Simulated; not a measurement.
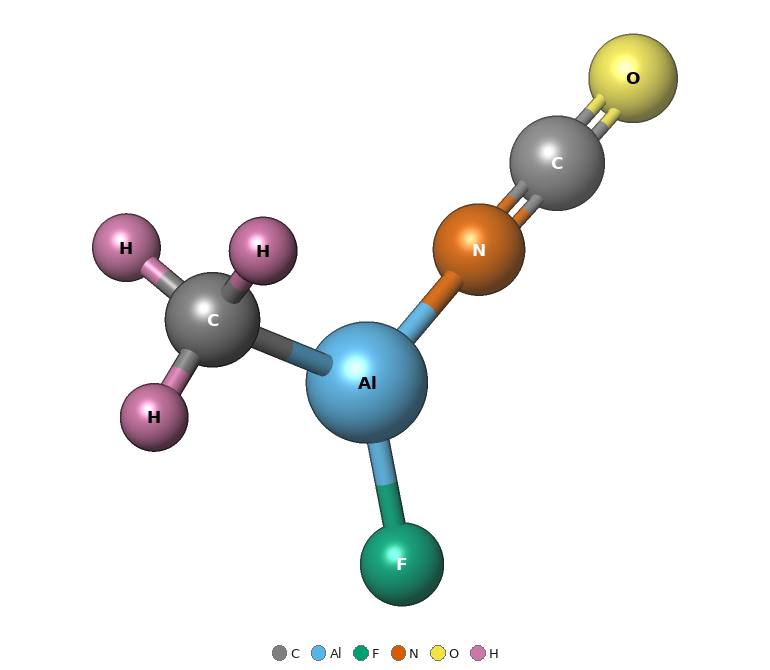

The structure as it stands in the input.

The calculation was set up as follows.

```yaml
crystal:
  periodic: [false, false, false]
  atoms:
    - {symbol: C, position_ang: [-0.270947, -1.460772, 0.848343]}
    - {symbol: Al, position_ang: [0.719399, -0.188313, -0.204136]}
    - {symbol: F, position_ang: [2.261489, -0.482857, -0.696537]}
    - {symbol: N, position_ang: [0.036347, 1.359075, -0.699860]}
    - {symbol: C, position_ang: [-0.390382, 2.417026, -1.056855]}
    - {symbol: O, position_ang: [-0.813462, 3.446640, -1.401002]}
    - {symbol: H, position_ang: [-0.570658, -1.020888, 1.803931]}
    - {symbol: H, position_ang: [-1.191200, -1.753586, 0.334726]}
    - {symbol: H, position_ang: [0.307912, -2.362724, 1.054292]}
basis:
  gaussian: {orbitals: "6-31G*"}
magnetization: {spin_polarized: true, initial_magnetization: 0}
hamiltonian: {xc: {name: BLYP}, dispersion: d3bj}
md: {timestep: 0.5 fs, n_steps: 20, ensemble: nve, temperature: 500, initial_velocities: maxwell_boltzmann, seed: 5}
```

Command:

```sh
dft run in.yaml --threads 4 --pin off --events-out ev --progress --plain --max-ram 10444MiB
```

Result (its end):

```
mean field -14975.08113277 eV, -550.3240811549 hartree, gradient 1.2e-5 eV, S^2 0.000000; 1 other end points of the search recorded, 0 dependent functions left out
the calculation of the forces begins
reference -14975.08147109 eV, -550.3240935879 hartree; 26, 26 occupied and 74, 74 virtual orbitals, 1101 factors
md step    20: t =    10.00 fs  T =   359.3 K  F+E_penalty+E_count = -14975.42499671 eV  E_kin = 0.325107 eV  conserved = -14975.09988999 eV  (32 SCF iters)
Total energy: -14975.42533503 eV, -550.3367303545 hartree
Atom 0 at    -0.280490    -1.427874     0.837001 Å, force     0.550881    -0.536471    -0.778165 eV/Å
Atom 1 at     0.728796    -0.174580    -0.202576 Å, force    -0.076940    -1.018146     0.131358 eV/Å
Atom 2 at     2.266744    -0.519806    -0.678848 Å, force     0.691304    -0.095564    -0.155694 eV/Å
Atom 3 at     0.059660     1.321104    -0.758006 Å, force    -0.930103     1.960441    -0.575983 eV/Å
Atom 4 at    -0.415443     2.407062    -1.058908 Å, force     0.252728     0.273466    -0.114371 eV/Å
Atom 5 at    -0.835606     3.486804    -1.367774 Å, force     0.142191    -0.807635     0.234463 eV/Å
Atom 6 at    -0.612115    -0.994849     1.737321 Å, force    -0.759945     0.859683     1.528758 eV/Å
Atom 7 at    -1.107480    -1.956146     0.389532 Å, force    -0.819998     0.098105    -0.641748 eV/Å
Atom 8 at     0.354909    -2.240505     1.131139 Å, force     0.949881    -0.733880     0.371382 eV/Å
Dipole moment:    -0.151556    -0.372882     0.304406 e Å
```

The run converged.

Timing: the calculation behind this (9 atoms in its input) needed 17 s of wall time on 4 threads of Intel Xeon Platinum 8581C. The host was shared, so the time is rough. The program was a development build.
